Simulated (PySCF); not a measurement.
**C2H11NSi3: density, localisation and related maps**

```yaml
atoms:
  - { symbol: C, position_ang: [-2.2025, -0.4027, 0.8224] }
  - { symbol: C, position_ang: [-1.1749, 0.4831, 0.1268] }
  - { symbol: Si, position_ang: [0.3744, 0.9435, 1.2064] }
  - { symbol: Si, position_ang: [1.6805, 0.4240, -0.6772] }
  - { symbol: N, position_ang: [2.8938, -0.8137, -0.6964] }
  - { symbol: Si, position_ang: [-0.3947, -0.2777, -1.4824] }
  - { symbol: H, position_ang: [-3.0387, -0.6296, 0.1612] }
  - { symbol: H, position_ang: [-1.7529, -1.3458, 1.1285] }
  - { symbol: H, position_ang: [-2.6020, 0.0819, 1.7130] }
  - { symbol: H, position_ang: [-1.6913, 1.4103, -0.1473] }
  - { symbol: H, position_ang: [0.2601, 2.2982, 1.7685] }
  - { symbol: H, position_ang: [0.4400, 0.0691, 2.3907] }
  - { symbol: H, position_ang: [2.4146, 1.5345, -1.3064] }
  - { symbol: H, position_ang: [3.8290, -0.5898, -0.3962] }
  - { symbol: H, position_ang: [2.6527, -1.7378, -0.3771] }
  - { symbol: H, position_ang: [-0.9994, 0.2812, -2.7000] }
  - { symbol: H, position_ang: [-0.6957, -1.7168, -1.5444] }
```

Geometry: GFN2-xTB.

Theory: PBE0/pcSseg-1, SCF density, gas phase, non-relativistic (PySCF).

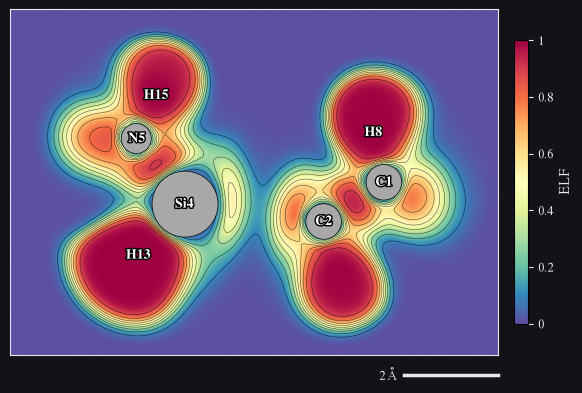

Figure 1. ELF on the plane of atoms N5, Si4 and H13. Grey discs cover the atomic cores.

### Read the bonding off the picture.

- Atoms in the plane: C, Si, N and H.
- C–C (1.52 Å): the ELF peaks at about 0.95 between the atoms; a covalent bond.
- Si–N (1.73 Å): the ELF peaks at about 0.90 between the atoms; a polar covalent bond.
- N–H (1.01 Å): the ELF climbs to about 1 towards the hydrogen, as it does in any bond to H (a covalent bond by its length).
- C–H (1.09 Å): the ELF climbs to about 1 towards the hydrogen: an ordinary covalent bond to hydrogen.
- Si–H (1.47 Å): the ELF climbs to about 1 towards the hydrogen.

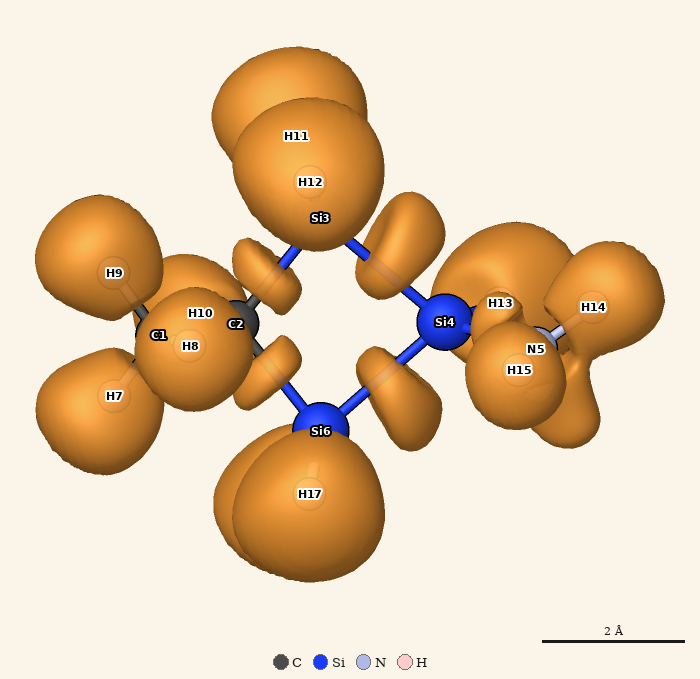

Figure 2. Isosurface of the ELF at 0.8 (orange), seen across its widest extent. Core shells and regions of very low density are left out.

### Describe the localisation domains.

The ELF exceeds this value in one region between bonded C–C atoms (shared pairs), two regions between bonded C–Si atoms (shared pairs), two regions between bonded Si–Si atoms (shared pairs), nine regions around hydrogen nuclei and one joined region spread over several atoms (H, N), in which their bonds and any lone pairs are merged.

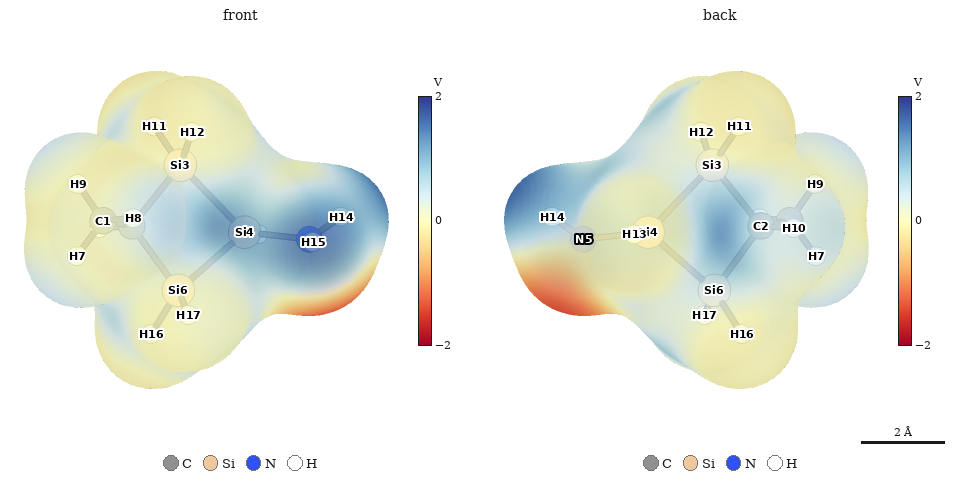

Figure 3. The molecular electrostatic potential painted on the density surface at 0.002 e/bohr³, seen from the front and from behind; the colour scale runs from red (negative) to blue (positive).

### Where is the surface potential most negative and most positive?

The most negative region (about −1.3 V) lies over N5, the most positive (about +1.6 V) over H14 and H15. N5 is a likely acceptor of a hydrogen bond.

Cost: the PBE0/pcSseg-1 NMR shielding run behind this (17 atoms in its input) needed 62 s of wall time on one thread of Arm Neoverse N1, with a peak memory of 0.82 GiB. The host was shared with other jobs, which can slow a run.
